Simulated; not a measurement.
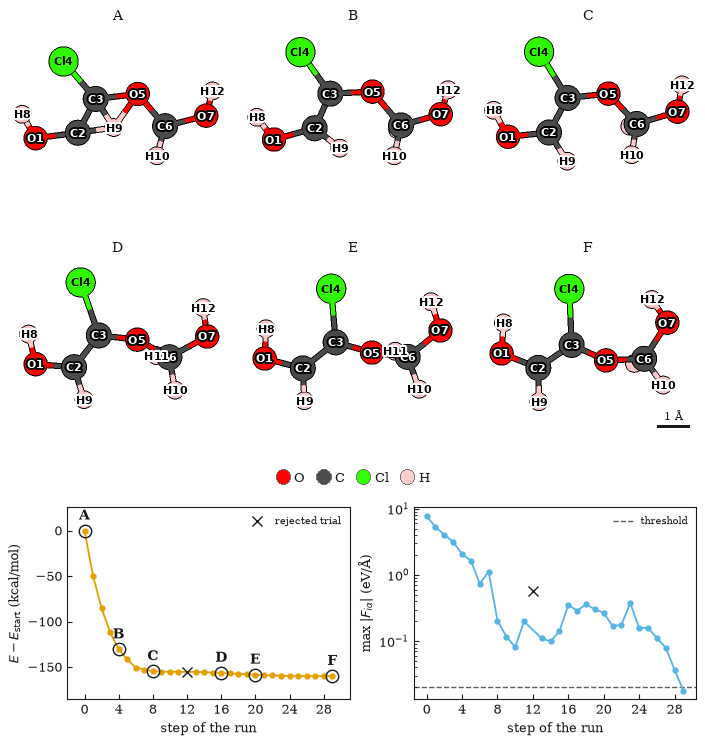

Frames of a relaxation of C$_{3}$H$_{5}$ClO$_{3}$, marked on the history of the run. Style: ball-and-stick. Shown at a tilt.

The run was meant to prepare an end point of a later path (hydrogen shift) calculation, from a guessed geometry; whether the relaxed structure still is that end point isn't judged here.

Level of theory: RKS revPBE-D4/6-31G*. Set-up: no spin polarisation; force threshold 0.02 eV/Å; at most 50 steps.

**What happens along the run?**

Over 28 accepted moves (29 points after the start) the energy falls by 160.0 kcal/mol. The largest force component goes from 7.7 to 0.018 eV/Å. The line search rejected the trial step at point 12 of the run, counted from 0. H9 moves most after the best rigid fit: 1.97 Å. Largest moves by element: H 1.97 Å, Cl 1.30 Å, O 1.20 Å, C 0.49 Å. Some distances before and after: C6–H9 1.648 → 3.643 Å, O5–H9 1.368 → 2.668 Å, C3–H9 1.090 → 2.116 Å, C2–H9 1.270 → 1.092 Å. Bonds break: C3–H9 (1.09 → 2.12 Å). Among the angles between lasting bonds that change: C3–C2–H9 48.5° → 119.6°, O1–C2–H9 169.1° → 113.2°, O5–C6–H10 111.1° → 104.4°. Among other motions, groups turn about C3–O5 by about 110°, O5–C6 by about 95°. Cost: 83 s on 2 threads of Arm Neoverse V1, with other jobs on the host, peak memory 0.16 GiB. From step 0 to 4: H9 moves most (0.73 Å), energy −130.7 kcal/mol. From step 4 to 8: H9 moves most (0.59 Å), energy −24.1 kcal/mol. From step 8 to 16: H9 moves most (0.61 Å), energy −1.67 kcal/mol. From step 16 to 20: Cl4 moves most (0.70 Å), energy −2.08 kcal/mol. From step 20 to 29: H12 moves most (0.60 Å), energy −1.46 kcal/mol.
